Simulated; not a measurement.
```xyz
4
charge -1, multiplicity 1
O     0.9942    0.3303   -0.1111
Ga   -2.2522   -0.8937    1.3223
H     0.1958    0.0087    0.3877
H     0.6437    0.3459   -1.0089
```

Describe the molecule in this file.

The species is GaH₂O⁻. Judged by distances it falls into 2 fragments: H2O, Ga. All atoms lie on one plane. Coordination: 1 O bent.

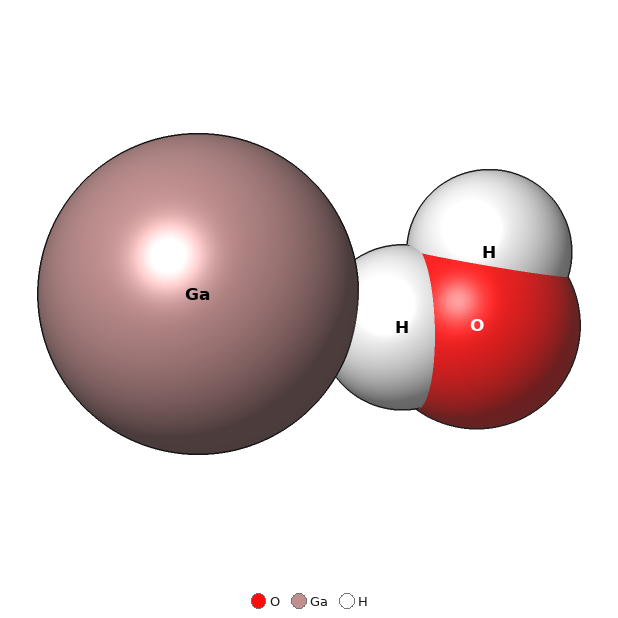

Simulated data, not a measurement (program: the program).

Timing: the wB97M-V/def2-TZVPPD run behind this (4 atoms in its input) took 12 s on 2 threads of Arm Neoverse V2. The host was shared, so the time is rough. The program was a development build.
